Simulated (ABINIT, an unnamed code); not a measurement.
**How the form of the self-energy moves the gap of AlGaP2 (zincblende [001] superlattice) (P-4m2)**

How much does the gap of AlGaP2 (zincblende [001] superlattice) (P-4m2) depend on the approximation to the self-energy?

Method: LDA and many-body steps on it, plane waves, in ABINIT 10.8.3.

The structure was built from a prototype and need not be the compound's stable phase.

### Step 1. The starting structure

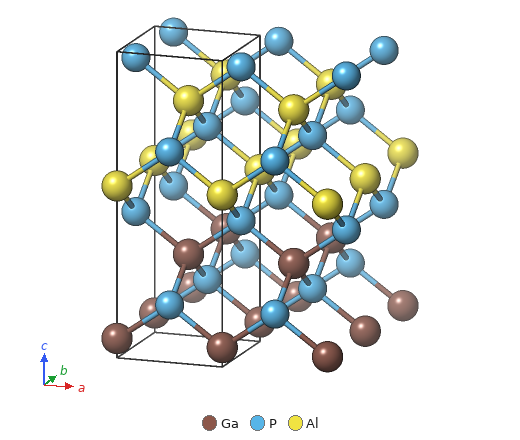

The cell as given, slightly off an axis (gallium brown, phosphorus blue, aluminium yellow). 2×2×1 cells are drawn. Some periodic images of atoms are drawn too.

As a file:

```cif
data_structure
_symmetry_space_group_name_H-M 'P 1'
_symmetry_Int_Tables_number 1
_cell_length_a 3.8307
_cell_length_b 3.8307
_cell_length_c 10.8117
_cell_angle_alpha 90.000
_cell_angle_beta 90.000
_cell_angle_gamma 90.000
_cell_volume 158.65
loop_
_atom_site_label
_atom_site_type_symbol
_atom_site_fract_x
_atom_site_fract_y
_atom_site_fract_z
_atom_site_occupancy
Ga1 Ga 0.00000 0.00000 0.06344 1
P2 P 0.50000 0.00000 0.18750 1
Ga3 Ga 0.50000 0.50000 0.31156 1
P4 P 0.00000 0.50000 0.43610 1
Al5 Al 0.00000 0.00000 0.56161 1
P6 P 0.50000 0.00000 0.68750 1
Al7 Al 0.50000 0.50000 0.81339 1
P8 P 0.00000 0.50000 0.93890 1
```

The structure was relaxed with LDA. The structure type comes from a generator and need not be one that this composition takes. The runs that relaxed it are not among those shown.

### Step 2. Empty states on the mesh, 4×4×1 mesh, 495 bands

This step: ABINIT 10.8.3; DFT, LDA, plane waves, norm-conserving pseudopotentials.

The sums over transitions need many empty states on a uniform mesh; this step solves for them.

Contents of run.abi:

```
acell 3*1.0 Angstrom
rprim 
  3.830688026616 0.000000000000 0.000000000000
  0.000000000000 3.830688026616 0.000000000000
  0.000000000000 0.000000000000 10.811721954757
ntypat 3
znucl 31 15 13
natom 8
typat 1 2 1 2 3 2 3 2
xred 
  -0.000000000000 0.000000000000 0.063441387724
  0.500000000000 0.000000000000 0.187500000000
  0.500000000000 0.500000000000 0.311558612276
  -0.000000000000 0.500000000000 0.436103697688
  -0.000000000000 0.000000000000 0.561612115220
  0.500000000000 0.000000000000 0.687500000000
  0.500000000000 0.500000000000 0.813387884780
  -0.000000000000 0.500000000000 0.938896302312
pp_dirpath "pseudos"
pseudos "Ga.upf, P.upf, Al.upf"
ecut 45
ngkpt 4 4 1
nshiftk 1
shiftk 0 0 0
kptopt 1
chksymbreak 0
iscf -2
irdden 1
istwfk *1
nband 495
nbdbuf 44
tolwfr 1e-09
nstep 60
prtvol 0
indata_prefix "in"
outdata_prefix "out"
tmpdata_prefix "tmp"
```

Started as:

```bash
OMP_NUM_THREADS=1 mpirun -n 4 abinit run.abi > log
```

Numbers of over 12 decimals in the logs are rounded to 6 here.

What it wrote:

```text
.Version 10.8.3 of ABINIT. v10.8.2 released Aug 2026.

 Symmetries : space group P-4 m 2 (#115); Bravais tP (primitive tetrag.)
[... echo of the input left out ...]
== DATASET  1 ==================================================================
-   mpi_nproc: 4, omp_nthreads: 1 (-1 if OMP is not activated)

--- !DatasetInfo
iteration_state: {dtset: 1, }
dimensions: {natom: 8, nkpt: 6, mband: 495, nsppol: 1, nspinor: 1, nspden: 1, mpw: 15521, }
cutoff_energies: {ecut:  45.0, pawecutdg:  -1.0, }
[...]
3.96689    3.96690    3.97152    3.97990    3.97990    3.98268    3.99794    3.99796
   4.00355    4.01046    4.01058    4.03583    4.03675    4.03751    4.03802    4.04191
   4.04279    4.04530    4.07158    4.07363    4.07566    4.07923    4.09070
 prteigrs : prtvol=0 or 1, do not print more k-points.

== END DATASET(S) ==============================================================
================================================================================

 -outvars: echo values of variables after computation  --------
            nband         495
             nkpt           6
          spgroup         115
 [... the other variables as echoed above ...]

 Calculation completed.
```

Run time: 23 min. Hardware: 4 MPI ranks of Arm Neoverse V1, shared host; peak memory 1.3 GiB; 1.6 h of CPU time.

This step gave:

```yaml
gap: 1.370 eV
k_of_the_valence_top: 0, 0, 0
k_of_the_conduction_bottom: 0.5, 0.5, 0
least_direct_gap: 1.387 eV
k_points_computed: 6
lowest_point_of_the_top_converged_band_above_the_valence_top: 98.4353 eV
```

On this mesh the gap is 1.370 eV.

The density comes from a self-consistent run that is not shown.

### Step 3. Screening, 4×4×1 mesh, 204 bands, screening to 141.5 eV

The RPA dielectric matrix is built and inverted for each q.

This step: RPA screening on LDA, plane waves, norm-conserving pseudopotentials.

run.abi: that of step 2 with these lines changed.

```diff
@@ -26,10 +26,11 @@
 chksymbreak 0
-iscf -2
-irdden 1
 istwfk *1
-nband 495
-nbdbuf 44
-tolwfr 1e-09
-nstep 60
-prtvol 0
+occopt 1
+irdwfk 1
+optdriver 3
+nband 204
+ecuteps 5.2
+inclvkb 2
+awtr 1
+symchi 1
 indata_prefix "in"
```

What it wrote:

```text
.Version 10.8.3 of ABINIT. v10.8.2 released Aug 2026.

 Symmetries : space group P-4 m 2 (#115); Bravais tP (primitive tetrag.)
[... echo of the input left out ...]
== DATASET  1 ==================================================================
-   mpi_nproc: 4, omp_nthreads: 1 (-1 if OMP is not activated)

--- !DatasetInfo
iteration_state: {dtset: 1, }
dimensions: {natom: 8, nkpt: 6, mband: 204, nsppol: 1, nspinor: 1, nspden: 1, mpw: 15521, }
cutoff_energies: {ecut:  45.0, pawecutdg:  -1.0, }
electrons: {nelect:   6.80000000E+01, charge:   0.00000000E+00, occopt:   1.00000000E+00, tsmear:   1.00000000E-02, }

 SCREENING: Calculation of the susceptibility and dielectric matrices

 Based on a program developped by R.W. Godby, V. Olevano, G. Onida, and L. Reining.
 Incorporated in ABINIT by V. Olevano, G.-M. Rignanese, and M. Torrent.
.Using double precision arithmetic ; gwpc =  8

[... cell and pseudopotentials left out ...]
--------------------------------------------------------------------------------

 ==== K-mesh for the wavefunctions ====
 Number of points in the irreducible wedge :     6
[... list of points left out ...]
 Together with  8 symmetry operations and time-reversal symmetry
 yields    16 points in the full Brillouin Zone.

 ==== Q-mesh for the screening function ====
 Number of points in the irreducible wedge :     6
[... list of points left out ...]
 Together with  8 symmetry operations and time-reversal symmetry
 yields    16 points in the full Brillouin Zone.

 setmesh: FFT mesh size selected  =    40x   40x   96
          total number of points  =       153600

 vcoul_init : cutoff-mode = AUXILIARY_FUNCTION
 q-points for optical limit:   1
     1)      0.000010    0.000020    0.000030

- screening: taking advantage of time-reversal symmetry
- Maximum band index for partially occupied states nbvw = 34
- Remaining bands to be divided among processors   nbcw = 170
- Number of bands treated by each node ~42

 Number of electrons calculated from density =   68.0000; Expected =   68.0000
 average of density, n =  0.063513
 r_s =    1.5548
 omega_plasma =   24.3101 [eV]

 calculating chi0 at frequencies [eV] :
  1    0.000000E+00    0.000000E+00
  2    0.000000E+00    2.431014E+01

--------------------------------------------------------------------------------
  q-point number  1        q = ( 0.000000, 0.000000, 0.000000) [r.l.u.]
--------------------------------------------------------------------------------
[... chi0 elements left out ...]
 For q-point:  0.000010 0.000020 0.000030
  dielectric constant =  11.7711
  dielectric constant without local fields =  13.1545

  Average fulfillment of the sum rule on Im[epsilon] for q-point    1 :     47.14  [%]
[... wings left out ...]
  q-point number  2        q = ( 0.250000, 0.000000, 0.000000) [r.l.u.]
--------------------------------------------------------------------------------
[... chi0 elements left out ...]
  Average fulfillment of the sum rule on Im[epsilon] for q-point    2 :     48.42  [%]

 [... 4 further q-points ...]
```

Run time: 7.4 min. Hardware: 4 MPI ranks; peak memory 5.6 GiB; 30 min of CPU time.

Numbers from this step:

- ε∞ with local fields, on this mesh, along the program's q direction: 11.77
- the same without local fields: 13.15
- plasma frequency: 24.31 eV
- plane waves in the screening matrix: 617

Local fields lower ε∞ by 11 %. On a Γ-centred mesh this coarse the value itself is usually too large, while a short band sum pulls it down.

### Step 4. G0W0, Godby-Needs plasmon pole

The self-energy is evaluated for the states that the input lists, and the levels follow from it, in one-shot runs by the linearised quasiparticle equation.

This step: G0W0 on LDA, plane waves, norm-conserving pseudopotentials.

run.abi: that of step 3 with these lines changed.

```diff
@@ -29,8 +29,17 @@
 irdwfk 1
-optdriver 3
+optdriver 4
 nband 204
+gwcalctyp 0
+ecutsigx 45
+symsigma 1
+nkptgw 2
+kptgw 
+  0.0000000000 0.0000000000 0.0000000000
+  0.5000000000 0.5000000000 0.0000000000
+bdgw 
+  33 36
+  33 36
 ecuteps 5.2
-inclvkb 2
-awtr 1
-symchi 1
+irdscr 1
+ppmodel 1
 indata_prefix "in"
```

What it wrote:

```text
.Version 10.8.3 of ABINIT. v10.8.2 released Aug 2026.

 Symmetries : space group P-4 m 2 (#115); Bravais tP (primitive tetrag.)
[... echo of the input left out ...]
== DATASET  1 ==================================================================
-   mpi_nproc: 4, omp_nthreads: 1 (-1 if OMP is not activated)

--- !DatasetInfo
iteration_state: {dtset: 1, }
dimensions: {natom: 8, nkpt: 6, mband: 204, nsppol: 1, nspinor: 1, nspden: 1, mpw: 15521, }
cutoff_energies: {ecut:  45.0, pawecutdg:  -1.0, }
electrons: {nelect:   6.80000000E+01, charge:   0.00000000E+00, occopt:   1.00000000E+00, tsmear:   1.00000000E-02, }

 SIGMA: Calculation of the GW corrections

 Based on a program developped by R.W. Godby, V. Olevano, G. Onida, and L. Reining.
 Incorporated in ABINIT by V. Olevano, G.-M. Rignanese, and M. Torrent.
.Using double precision arithmetic ; gwpc =  8

[... cell and pseudopotentials left out ...]
--------------------------------------------------------------------------------

 ==== K-mesh for the wavefunctions ====
 Number of points in the irreducible wedge :     6
[... list of points left out ...]
 Together with  8 symmetry operations and time-reversal symmetry
 yields    16 points in the full Brillouin Zone.

 ==== Q-mesh for screening function ====
 Number of points in the irreducible wedge :     6
[... list of points left out ...]
 Together with  8 symmetry operations and time-reversal symmetry
 yields    16 points in the full Brillouin Zone.

 vcoul_init : cutoff-mode = AUXILIARY_FUNCTION
 q-points for optical limit:   1
     1)      0.000010    0.000020    0.000030
 setmesh: FFT mesh size selected  =    48x   48x  128
          total number of points  =       294912

 Number of electrons calculated from density =   68.0000; Expected =   68.0000
 average of density, n =  0.063513
 r_s =    1.5548
 omega_plasma =   24.3101 [eV]

 === KS Band Gaps ===
  >>>> For spin  1
   Minimum direct gap =   1.3873 [eV], located at k-point      :   0.0000  0.0000  0.0000
   Fundamental gap    =   1.3699 [eV], Top of valence bands at :   0.0000  0.0000  0.0000
                                       Bottom of conduction at :   0.5000  0.5000  0.0000
 SIGMA fundamental parameters:
 PLASMON POLE MODEL  1
 number of plane-waves for SigmaX                15521
 number of plane-waves for SigmaC and W            617
 number of plane-waves for wavefunctions         15521
 number of bands                                   204
 number of independent spin polarizations            1
 number of spinorial components                      1
 number of k-points in IBZ                           6
 number of q-points in IBZ                           6
 number of symmetry operations                       8
 number of k-points in BZ                           16
 number of q-points in BZ                           16
 number of frequencies for dSigma/dE                 9
 frequency step for dSigma/dE [eV]                0.25
 number of omega for Sigma on real axis              0
 max omega for Sigma on real axis  [eV]           0.00
 zcut for avoiding poles [eV]                     0.10

 EPSILON^-1 parameters (SCR file):
 dimension of the eps^-1 matrix on file            617
 dimension of the eps^-1 matrix used               617
 number of plane-waves for wavefunctions         15521
 number of bands                                   204
 number of q-points in IBZ                           6
 number of frequencies                               2
 number of real frequencies                          1
 number of imag frequencies                          1

 matrix elements of self-energy operator (all in [eV])

 Perturbative Calculation

--- !SelfEnergy_ee
iteration_state: {dtset: 1, }
kpoint     : [   0.000,    0.000,    0.000, ]
spin       : 1
KS_gap     :    1.387
QP_gap     :    2.143
Delta_QP_KS:    0.756
data: !SigmaeeData |
     Band     E0 <VxcDFT>   SigX SigC(E0)      Z dSigC/dE  Sig(E)    E-E0       E
       33   4.829 -12.652 -14.729   1.514   0.774  -0.291 -13.088  -0.437   4.392
       34   4.829 -12.652 -14.729   1.514   0.774  -0.291 -13.088  -0.437   4.392
       35   6.216  -9.224  -5.205  -3.620   0.800  -0.250  -8.905   0.319   6.535
       36   6.706 -10.703  -6.440  -3.601   0.795  -0.257 -10.177   0.526   7.232

--- !SelfEnergy_ee
iteration_state: {dtset: 1, }
kpoint     : [   0.500,    0.500,    0.000, ]
spin       : 1
KS_gap     :    3.850
QP_gap     :    4.692
Delta_QP_KS:    0.843
data: !SigmaeeData |
     Band     E0 <VxcDFT>   SigX SigC(E0)      Z dSigC/dE  Sig(E)    E-E0       E
       33   2.349 -11.437 -14.336   2.218   0.765  -0.308 -11.958  -0.521   1.828
       34   2.349 -11.437 -14.336   2.218   0.765  -0.308 -11.958  -0.521   1.828
       35   6.199  -9.232  -5.271  -3.559   0.800  -0.250  -8.911   0.322   6.521
       36   6.246  -9.319  -5.351  -3.566   0.800  -0.250  -8.997   0.321   6.568

== END DATASET(S) ==============================================================
================================================================================

 -outvars: echo values of variables after computation  --------
           etotal      0.0000000000E+00
            nband         204
             nkpt           6
          spgroup         115
 [... the other variables as echoed above ...]

 Calculation completed.
```

It took 56 s on 4 MPI ranks; peak memory 4.2 GiB; 3.7 min of CPU time.

Numbers from this step:

```yaml
g0w0_gap_on_the_points_computed: 2.129 eV
starting_gap_on_the_mesh: 1.370 eV
k_of_the_valence_top: 0, 0, 0
k_of_the_conduction_bottom: 0.5, 0.5, 0
z_at_the_valence_top: 0.774
z_at_the_conduction_bottom: 0.8
least_direct_g0w0_gap_on_the_computed_points: 2.143 eV
```

The gap on the mesh goes from 1.37 eV to 2.13 eV, a correction of +0.76 eV.

### Step 5. G0W0, Engel-Farid plasmon pole

run.abi: that of step 4 with these lines changed.

```diff
@@ -43,3 +43,3 @@
 irdscr 1
-ppmodel 1
+ppmodel 4
 indata_prefix "in"
```

What it wrote:

```text
.Version 10.8.3 of ABINIT. v10.8.2 released Aug 2026.

 Symmetries : space group P-4 m 2 (#115); Bravais tP (primitive tetrag.)
[... echo of the input left out ...]
== DATASET  1 ==================================================================
-   mpi_nproc: 4, omp_nthreads: 1 (-1 if OMP is not activated)

--- !DatasetInfo
iteration_state: {dtset: 1, }
dimensions: {natom: 8, nkpt: 6, mband: 204, nsppol: 1, nspinor: 1, nspden: 1, mpw: 15521, }
cutoff_energies: {ecut:  45.0, pawecutdg:  -1.0, }
electrons: {nelect:   6.80000000E+01, charge:   0.00000000E+00, occopt:   1.00000000E+00, tsmear:   1.00000000E-02, }

 SIGMA: Calculation of the GW corrections

 Based on a program developped by R.W. Godby, V. Olevano, G. Onida, and L. Reining.
 Incorporated in ABINIT by V. Olevano, G.-M. Rignanese, and M. Torrent.
.Using double precision arithmetic ; gwpc =  8

[... cell and pseudopotentials left out ...]
--------------------------------------------------------------------------------

 ==== K-mesh for the wavefunctions ====
 Number of points in the irreducible wedge :     6
[... list of points left out ...]
 Together with  8 symmetry operations and time-reversal symmetry
 yields    16 points in the full Brillouin Zone.

 ==== Q-mesh for screening function ====
 Number of points in the irreducible wedge :     6
[... list of points left out ...]
 Together with  8 symmetry operations and time-reversal symmetry
 yields    16 points in the full Brillouin Zone.

 vcoul_init : cutoff-mode = AUXILIARY_FUNCTION
 q-points for optical limit:   1
     1)      0.000010    0.000020    0.000030
 setmesh: FFT mesh size selected  =    48x   48x  128
          total number of points  =       294912

 Number of electrons calculated from density =   68.0000; Expected =   68.0000
[...]
number of omega for Sigma on real axis              0
 max omega for Sigma on real axis  [eV]           0.00
 zcut for avoiding poles [eV]                     0.10

 EPSILON^-1 parameters (SCR file):
 dimension of the eps^-1 matrix on file            617
 dimension of the eps^-1 matrix used               617
 number of plane-waves for wavefunctions         15521
 number of bands                                   204
 number of q-points in IBZ                           6
 number of frequencies                               2
 number of real frequencies                          1
 number of imag frequencies                          1

 matrix elements of self-energy operator (all in [eV])

 Perturbative Calculation

--- !SelfEnergy_ee
iteration_state: {dtset: 1, }
kpoint     : [   0.000,    0.000,    0.000, ]
spin       : 1
KS_gap     :    1.387
QP_gap     :    2.193
Delta_QP_KS:    0.806
data: !SigmaeeData |
     Band     E0 <VxcDFT>   SigX SigC(E0)      Z dSigC/dE  Sig(E)    E-E0       E
       33   4.829 -12.652 -14.729   1.325   0.787  -0.271 -13.244  -0.592   4.237
       34   4.829 -12.652 -14.729   1.325   0.787  -0.271 -13.244  -0.592   4.237
       35   6.216  -9.224  -5.205  -3.755   0.809  -0.235  -9.010   0.214   6.430
[...]
--- !SelfEnergy_ee
iteration_state: {dtset: 1, }
kpoint     : [   0.500,    0.500,    0.000, ]
spin       : 1
KS_gap     :    3.850
QP_gap     :    4.761
Delta_QP_KS:    0.911
data: !SigmaeeData |
     Band     E0 <VxcDFT>   SigX SigC(E0)      Z dSigC/dE  Sig(E)    E-E0       E
[...]
35   6.199  -9.232  -5.271  -3.696   0.810  -0.235  -9.018   0.215   6.413
       36   6.246  -9.319  -5.351  -3.706   0.811  -0.233  -9.107   0.212   6.458

== END DATASET(S) ==============================================================
================================================================================

 -outvars: echo values of variables after computation  --------
           etotal      0.0000000000E+00
            nband         204
             nkpt           6
          spgroup         115
 [... the other variables as echoed above ...]

 Calculation completed.
```

Elapsed: 35 s, on 4 MPI ranks; peak memory 4 GiB.

Numbers from this step:

| Item | Value |
| --- | --- |
| G0W0 gap on the points computed | 2.176 eV |
| starting gap on the mesh | 1.370 eV |
| k of the valence top | 0, 0, 0 |
| k of the conduction bottom | 0.5, 0.5, 0 |
| Z at the valence top | 0.787 |
| Z at the conduction bottom | 0.81 |
| least direct G0W0 gap on the computed points | 2.193 eV |

Against G0W0 in ABINIT (4×4×1 mesh, 204 bands, screening to 141.5 eV, Godby-Needs plasmon pole), the gap moves by +0.047 eV.

(Continued in part 2 of 2.)

[Paths, hosts, dates, memory and timing lines, banners, echoed tables and standing remarks are left out of the program output.]

[Logs are printed without paths, hosts, clocks, repeated set-up lines and the standing remarks that a program may print on its own settings, such as how far it seeks lower states.]

[Runs of the session that timed out or met a known fault of the program may be left out.]

[Hosts, paths, dates, database ids (printed as entryN), source tags and the programs' standing remarks are cut or masked in the printed files.]

[G0W0 gaps are taken among the corrected bands and points alone; a level outside them can change the order at an edge.]

[Where the unnamed code stands beside ABINIT at settings called matched, ABINIT's density can come from a denser mesh and the files from another edition; pairs whose starting gaps differed by over 0.03 eV were left out, so agreement reads better than it is.]
